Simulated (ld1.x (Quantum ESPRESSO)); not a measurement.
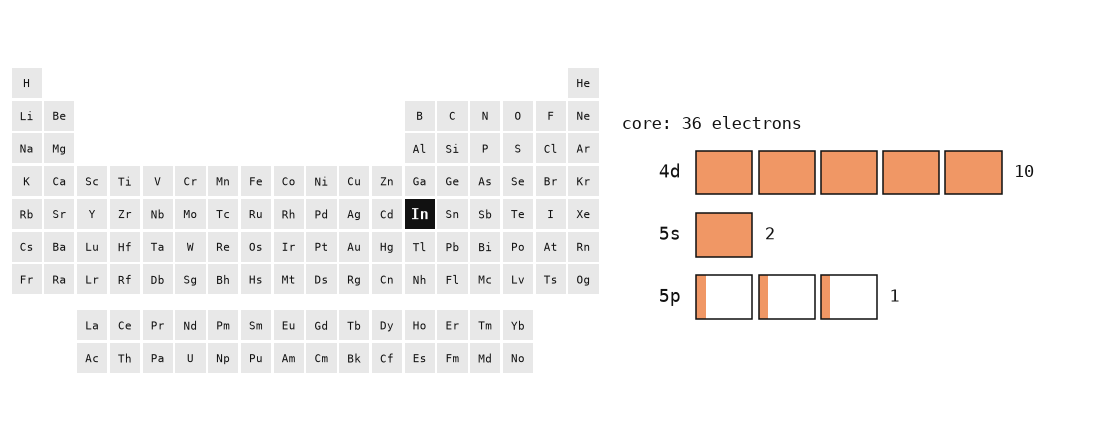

Left, the place of indium in the periodic table; right, the valence shells of the reference configuration: a box for each of the 2l + 1 orbitals, shaded by the share of the shell that is filled, with the electron count at the right.

# Pseudopotential generation: In (part 1 of 2)

- system: indium (In, Z = 49), core [Kr], reference valence 4d10 5s2 5p1, valence charge 13.
- method: PAW potential, PBE, scalar-relativistic, made with ld1.x (Quantum ESPRESSO) 7.5

### Input
```
 &input
   title='In', zed=49., rel=1, dft='PBE', iswitch=3,
   config='[Kr] 4d10 5s2 5p1',
   nld=3, rlderiv=3.20, eminld=-3.0, emaxld=5.0, deld=0.02
 /
 &inputp
   pseudotype=3, lpaw=.true., tm=.true., lloc=-1, rcloc=1.05,
   nlcc=.true., new_core_ps=.true.,
   which_augfun='PSQ', rmatch_augfun_nc=.true.,
   file_pseudopw='In.UPF', file_wfcaegen='ae.wfc', file_wfcncgen='nc.wfc', file_beta='beta', file_chi='chi', file_wfcusgen='us.wfc'
 /
6
5S  1  0   2.00   0.00  1.70  2.10  0.0
5S  1  0   0.00  -0.30  1.70  2.10  0.0
5P  2  1   1.00   0.00  2.25  2.95  0.0
5P  2  1   0.00   0.75  2.25  2.95  0.0
4D  3  2  10.00   0.00  0.75  0.95  0.0
4D  3  2   0.00   3.70  0.75  0.95  0.0
 &test
   configts(1)='4d10 5s2 5p1'
 /
```

### Input of the test run
```
 &input
   title='In', zed=49., rel=1, dft='PBE', iswitch=2,
   config='[Kr] 4d10 5s2 5p1'
 /
 &test
   file_pseudo='In.UPF', nconf=8,
   configts(1)='4d10 5s2 5p1',
   configts(2)='4d10 5s2 5p0',
   configts(3)='4d10 5s1 5p0',
   configts(4)='4d10 5s0 5p0',
   configts(5)='4d10 5s2 5p1.3',
   configts(6)='4d9 5s0 5p0',
   configts(7)='4d10 5s0 5p3',
   configts(8)='4d10 5s1 5p1'
 /
```

Hardware: 1 CPU thread, shared host.

Command:
```bash
ld1.x < In.in > In.out
```

### Output
```
     Program LD1 v.7.5
     --------------------------- All-electron run ----------------------------

     In
     scalar relativistic calculation

     atomic number is 49.00
     dft =PBE   lsd =0 sic =0 latt =0  beta=0.20 tr2=1.0E-14
     Exchange-correlation= PBE
                           (   1   4   3   4   0   0   0)
     mesh =1241 r(mesh) = 100.30140 a.u. xmin = -7.00 dx = 0.01250
     1 Ry =  13.60569312 eV, c = 137.03599908

     n l     nl                  e(Ry)          e(Ha)          e(eV)
     1 0     1S 1( 2.00)     -2039.9100     -1019.9550    -27754.3892
     2 0     2S 1( 2.00)      -305.4337      -152.7169     -4155.6374
     2 1     2P 1( 6.00)      -274.1375      -137.0687     -3729.8300
     3 0     3S 1( 2.00)       -57.9587       -28.9793      -788.5681
     3 1     3P 1( 6.00)       -47.7106       -23.8553      -649.1352
     4 0     4S 1( 2.00)        -8.7948        -4.3974      -119.6592
     4 1     4P 1( 6.00)        -5.7424        -2.8712       -78.1300
     3 2     3D 1(10.00)       -31.8038       -15.9019      -432.7123
     4 2     4D 1(10.00)        -1.3688        -0.6844       -18.6233
     5 0     5S 1( 2.00)        -0.6035        -0.3017        -8.2110
     5 1     5P 1( 1.00)        -0.1851        -0.0926        -2.5185

     final scf error:  6.5E-15 reached in  26 iterations

     Etot =  -11763.278081 Ry,   -5881.639040 Ha, -160047.551690 eV

     Ekin =   12261.098761 Ry,    6130.549381 Ha,  166820.747093 eV
     Encl =  -28443.021702 Ry,  -14221.510851 Ha, -386987.024767 eV
     Eh   =    4737.642377 Ry,    2368.821188 Ha,   64458.908302 eV
     Exc  =    -318.997517 Ry,    -159.498758 Ha,   -4340.182318 eV

     normalization and overlap integrals

     s(1S/1S) =  1.000000  <r> =   0.0297  <r2> =    0.0012  r(max) =   0.0192
     s(2S/2S) =  1.000000  <r> =   0.1285  <r2> =    0.0195  r(max) =   0.1090
     s(2P/2P) =  1.000000  <r> =   0.1122  <r2> =    0.0154  r(max) =   0.0870
     s(3S/3S) =  1.000000  <r> =   0.3486  <r2> =    0.1390  r(max) =   0.3153
     s(3P/3P) =  1.000000  <r> =   0.3471  <r2> =    0.1399  r(max) =   0.3075
     s(4S/4S) =  1.000000  <r> =   0.8480  <r2> =    0.8143  r(max) =   0.7658
     s(4P/4P) =  1.000000  <r> =   0.9218  <r2> =    0.9725  r(max) =   0.8152
     s(3D/3D) =  1.000000  <r> =   0.3243  <r2> =    0.1250  r(max) =   0.2581
     s(4D/4D) =  1.000000  <r> =   1.1828  <r2> =    1.6828  r(max) =   0.9354
     s(5S/5S) =  1.000000  <r> =   2.6097  <r2> =    7.8334  r(max) =   2.1612
     s(5P/5P) =  1.000000  <r> =   3.7447  <r2> =   16.6771  r(max) =   2.8453

     ------------------------ End of All-electron run ------------------------

     --------------------- Generating PAW atomic setup --------------------

      Generating local potential from pseudized AE potential:
      Matching radius rcloc =   1.0500

      Local pseudo, rcloc= 1.060 Estimated cut-off energy=    22.34 Ry

      Computing core charge for nlcc:

       r > 0.68 : true rho core
      Core charge pseudized with two Bessel functions
      Integrated core pseudo-charge :  13.42
      Wfc-us  5S rcutus= 2.082  Estimated cut-off energy=    10.12 Ry
      Wfc-us  5S rcutus= 2.082  Estimated cut-off energy=    10.52 Ry
      Wfc-us  5P rcutus= 2.954  Estimated cut-off energy=     8.62 Ry
      Wfc-us  5P rcutus= 2.954  Estimated cut-off energy=    11.11 Ry
      Wfc-us  4D rcutus= 0.959  Estimated cut-off energy=   120.97 Ry
      Wfc-us  4D rcutus= 0.959  Estimated cut-off energy=   132.62 Ry

     Required augmentation: PSQ   radius:    2.950000

     Q pseudized with Bessel functions
     Expected ecutrho=     697.8422 due to l1=  2   l2=  2

     Estimated PAW energy = -410.586337 Ryd

     The PAW screened D coefficients
     1.41868     1.30411     0.00000     0.00000     0.00000     0.00000
     1.30411     1.19896     0.00000     0.00000     0.00000     0.00000
     0.00000     0.00000     0.48441     0.55920     0.00000     0.00000
     0.00000     0.00000     0.55920     0.65579     0.00000     0.00000
     0.00000     0.00000     0.00000     0.00000     0.89727     0.78086
     0.00000     0.00000     0.00000     0.00000     0.78086     0.70057

     The PAW descreened D coefficients (US)
     1.86360     1.66479     0.00000     0.00000     0.00000     0.00000
     1.66479     1.48667     0.00000     0.00000     0.00000     0.00000
     0.00000     0.00000     0.28972     0.25273     0.00000     0.00000
     0.00000     0.00000     0.25273     0.18755     0.00000     0.00000
     0.00000     0.00000     0.00000     0.00000     1.01044     0.81659
     0.00000     0.00000     0.00000     0.00000     0.81659     0.68308

     ------------------- End of pseudopotential generation -------------------

     --------------------------- All-electron run ----------------------------

     In
     scalar relativistic calculation

     atomic number is 49.00
     dft = SLA  PW   PBX  PBC   lsd =0 sic =0 latt =0  beta=0.20 tr2=1.0E-14
     Exchange-correlation=  SLA  PW   PBX  PBC
                           (   1   4   3   4   0   0   0)
     mesh =1241 r(mesh) = 100.30140 a.u. xmin = -7.00 dx = 0.01250
     1 Ry =  13.60569312 eV, c = 137.03599908

     n l     nl                  e(Ry)          e(Ha)          e(eV)
     1 0     1S 1( 2.00)     -2039.9100     -1019.9550    -27754.3892
     2 0     2S 1( 2.00)      -305.4337      -152.7169     -4155.6374
     2 1     2P 1( 6.00)      -274.1375      -137.0687     -3729.8300
     3 0     3S 1( 2.00)       -57.9587       -28.9793      -788.5681
     3 1     3P 1( 6.00)       -47.7106       -23.8553      -649.1352
     4 0     4S 1( 2.00)        -8.7948        -4.3974      -119.6592
     4 1     4P 1( 6.00)        -5.7424        -2.8712       -78.1300
     3 2     3D 1(10.00)       -31.8038       -15.9019      -432.7123
     4 2     4D 1(10.00)        -1.3688        -0.6844       -18.6233
     5 0     5S 1( 2.00)        -0.6035        -0.3017        -8.2110
     5 1     5P 1( 1.00)        -0.1851        -0.0926        -2.5185

     final scf error:  6.5E-15 reached in  26 iterations

     Etot =  -11763.278081 Ry,   -5881.639040 Ha, -160047.551690 eV

     Ekin =   12261.098761 Ry,    6130.549381 Ha,  166820.747093 eV
     Encl =  -28443.021702 Ry,  -14221.510851 Ha, -386987.024767 eV
     Eh   =    4737.642377 Ry,    2368.821188 Ha,   64458.908302 eV
     Exc  =    -318.997517 Ry,    -159.498758 Ha,   -4340.182318 eV

     normalization and overlap integrals

     s(1S/1S) =  1.000000  <r> =   0.0297  <r2> =    0.0012  r(max) =   0.0192
     s(2S/2S) =  1.000000  <r> =   0.1285  <r2> =    0.0195  r(max) =   0.1090
     s(2P/2P) =  1.000000  <r> =   0.1122  <r2> =    0.0154  r(max) =   0.0870
     s(3S/3S) =  1.000000  <r> =   0.3486  <r2> =    0.1390  r(max) =   0.3153
     s(3P/3P) =  1.000000  <r> =   0.3471  <r2> =    0.1399  r(max) =   0.3075
     s(4S/4S) =  1.000000  <r> =   0.8480  <r2> =    0.8143  r(max) =   0.7658
     s(4P/4P) =  1.000000  <r> =   0.9218  <r2> =    0.9725  r(max) =   0.8152
     s(3D/3D) =  1.000000  <r> =   0.3243  <r2> =    0.1250  r(max) =   0.2581
     s(4D/4D) =  1.000000  <r> =   1.1828  <r2> =    1.6828  r(max) =   0.9354
     s(5S/5S) =  1.000000  <r> =   2.6097  <r2> =    7.8334  r(max) =   2.1612
     s(5P/5P) =  1.000000  <r> =   3.7447  <r2> =   16.6771  r(max) =   2.8453

     ------------------------ End of All-electron run ------------------------

     Computing logarithmic derivative in   3.20416
     Computing logarithmic derivative in   3.20416
     Computing the partial wave expansion
     R is outside the sphere for l=    0 j= 0.00
     R is outside the sphere for l=    0 j= 0.00
     R is outside the sphere for l=    1 j= 0.00
     R is outside the sphere for l=    1 j= 0.00
     R is outside the sphere for l=    2 j= 0.00
     R is outside the sphere for l=    2 j= 0.00

     ---------------------- Testing the pseudopotential ----------------------

     In
     scalar relativistic calculation

     atomic number is 49.00   valence charge is 13.00
     dft = SLA  PW   PBX  PBC   lsd =0 sic =0 latt =0  beta=0.20 tr2=1.0E-14
     mesh =1241 r(mesh) = 100.30140 xmin = -7.00 dx = 0.01250

     n l     nl             e AE (Ry)        e PS (Ry)    De AE-PS (Ry)
     3 2     4D   1(10.00)       -1.36879       -1.36881        0.00002
     1 0     5S   1( 2.00)       -0.60349       -0.60350        0.00000
     2 1     5P   1( 1.00)       -0.18511       -0.18511        0.00000

     eps = 8.4E-15  iter =  4

     Etot =  -11763.278081 Ry,   -5881.639040 Ha, -160047.551690 eV
     Etotps =  -410.586424 Ry,    -205.293212 Ha,   -5586.312880 eV

     Ekin =     220.544001 Ry,     110.272001 Ha,    3000.654000 eV
     Encl =    -415.362046 Ry,    -207.681023 Ha,   -5651.288532 eV
     Ehrt =     103.229091 Ry,      51.614545 Ha,    1404.503327 eV
     Ecxc =    -318.997469 Ry,    -159.498735 Ha,   -4340.181675 eV
     (Ecc =     -30.287144 Ry,     -15.143572 Ha,    -412.077593 eV)

     ---------------------- End of pseudopotential test ----------------------
```

### Output of the test run (extracts)
```
     ---------------------- Testing the pseudopotential ----------------------

     In
     scalar relativistic calculation

     atomic number is 49.00   valence charge is 13.00
     dft =SLA  PW   PBX  PBC   lsd =0 sic =0 latt =0  beta=0.20 tr2=1.0E-14
     mesh =1241 r(mesh) = 100.30140 xmin = -7.00 dx = 0.01250

     n l     nl             e AE (Ry)        e PS (Ry)    De AE-PS (Ry)
     3 2     4D   1(10.00)       -1.36879       -1.36881        0.00002
     1 0     5S   1( 2.00)       -0.60349       -0.60350        0.00000
     2 1     5P   1( 1.00)       -0.18511       -0.18511        0.00000

     eps = 8.4E-15  iter =  4

     Etot =  -11763.278081 Ry,   -5881.639040 Ha, -160047.551690 eV
     Etotps =  -410.586424 Ry,    -205.293212 Ha,   -5586.312880 eV

     Ekin =     220.544001 Ry,     110.272001 Ha,    3000.654000 eV
     Encl =    -415.362046 Ry,    -207.681023 Ha,   -5651.288532 eV
     Ehrt =     103.229091 Ry,      51.614545 Ha,    1404.503327 eV
     Ecxc =    -318.997469 Ry,    -159.498735 Ha,   -4340.181675 eV
     (Ecc =     -30.287144 Ry,     -15.143572 Ha,    -412.077593 eV)

     ---------------------- End of pseudopotential test ----------------------

     ---------------------- Testing the pseudopotential ----------------------

     In
     scalar relativistic calculation

     atomic number is 49.00   valence charge is 13.00
     dft =SLA  PW   PBX  PBC   lsd =0 sic =0 latt =0  beta=0.20 tr2=1.0E-14
     mesh =1241 r(mesh) = 100.30140 xmin = -7.00 dx = 0.01250

     n l     nl             e AE (Ry)        e PS (Ry)    De AE-PS (Ry)
     3 2     4D   1(10.00)       -1.91631       -1.91621       -0.00010
     1 0     5S   1( 2.00)       -1.09694       -1.09697        0.00003
     2 1     5P   1( 0.00)       -0.61969       -0.61957       -0.00012

     eps = 5.9E-15  iter = 17

     Etot =  -11762.883901 Ry,   -5881.441951 Ha, -160042.188603 eV
     Etotps =  -410.192139 Ry,    -205.096070 Ha,   -5580.948365 eV
     dEtot_ae =       0.394180 Ry
     dEtot_ps =       0.394285 Ry,   Delta E=      -0.000105 Ry

     Ekin =     220.080878 Ry,     110.040439 Ha,    2994.352886 eV
     Encl =    -408.067948 Ry,    -204.033974 Ha,   -5552.047278 eV
     Ehrt =      96.453099 Ry,      48.226549 Ha,    1312.311263 eV
     Ecxc =    -318.658167 Ry,    -159.329084 Ha,   -4335.565235 eV
     (Ecc =     -30.287144 Ry,     -15.143572 Ha,    -412.077593 eV)

     ---------------------- End of pseudopotential test ----------------------

     ---------------------- Testing the pseudopotential ----------------------

     In
     scalar relativistic calculation

     atomic number is 49.00   valence charge is 13.00
     dft =SLA  PW   PBX  PBC   lsd =0 sic =0 latt =0  beta=0.20 tr2=1.0E-14
     mesh =1241 r(mesh) = 100.30140 xmin = -7.00 dx = 0.01250

     n l     nl             e AE (Ry)        e PS (Ry)    De AE-PS (Ry)
     3 2     4D   1(10.00)       -2.68486       -2.68571        0.00085
     1 0     5S   1( 1.00)       -1.73982       -1.74013        0.00031
     2 1     5P   1( 0.00)       -1.19185       -1.19185        0.00000

     eps = 4.7E-15  iter = 11

     Etot =  -11761.470178 Ry,   -5880.735089 Ha, -160022.953921 eV
     Etotps =  -408.778038 Ry,    -204.389019 Ha,   -5561.708537 eV
     dEtot_ae =       1.807903 Ry
     dEtot_ps =       1.808386 Ry,   Delta E=      -0.000483 Ry

     Ekin =     218.645568 Ry,     109.322784 Ha,    2974.824505 eV
     Encl =    -396.936040 Ry,    -198.468020 Ha,   -5400.589948 eV
     Ehrt =      87.631246 Ry,      43.815623 Ha,    1192.283836 eV
     Ecxc =    -318.118812 Ry,    -159.059406 Ha,   -4328.226929 eV
     (Ecc =     -30.287144 Ry,     -15.143572 Ha,    -412.077593 eV)

     ---------------------- End of pseudopotential test ----------------------

     ---------------------- Testing the pseudopotential ----------------------

     In
     scalar relativistic calculation

     atomic number is 49.00   valence charge is 13.00
     dft =SLA  PW   PBX  PBC   lsd =0 sic =0 latt =0  beta=0.20 tr2=1.0E-14
     mesh =1241 r(mesh) = 100.30140 xmin = -7.00 dx = 0.01250

     n l     nl             e AE (Ry)        e PS (Ry)    De AE-PS (Ry)
     3 2     4D   1(10.00)       -3.51966       -3.52294        0.00328
     1 0     5S   1( 0.00)       -2.43012       -2.43118        0.00106
     2 1     5P   1( 0.00)       -1.81351       -1.81411        0.00060

     eps = 9.0E-15  iter =  6

     Etot =  -11759.388675 Ry,   -5879.694338 Ha, -159994.633626 eV
     Etotps =  -406.695558 Ry,    -203.347779 Ha,   -5533.374963 eV
     dEtot_ae =       3.889406 Ry
     dEtot_ps =       3.890865 Ry,   Delta E=      -0.001459 Ry

     Ekin =     216.354197 Ry,     108.177098 Ha,    2943.648808 eV
     Encl =    -384.262719 Ry,    -192.131359 Ha,   -5228.160632 eV
     Ehrt =      78.761448 Ry,      39.380724 Ha,    1071.604090 eV
     Ecxc =    -317.548484 Ry,    -158.774242 Ha,   -4320.467230 eV
     (Ecc =     -30.287144 Ry,     -15.143572 Ha,    -412.077593 eV)

     ---------------------- End of pseudopotential test ----------------------
```

(Continued in part 2.) Outcome of the run: generated, with a ghost state.

Run time: the calculation behind this took 2.5 s of wall time on one thread (processor not recorded).
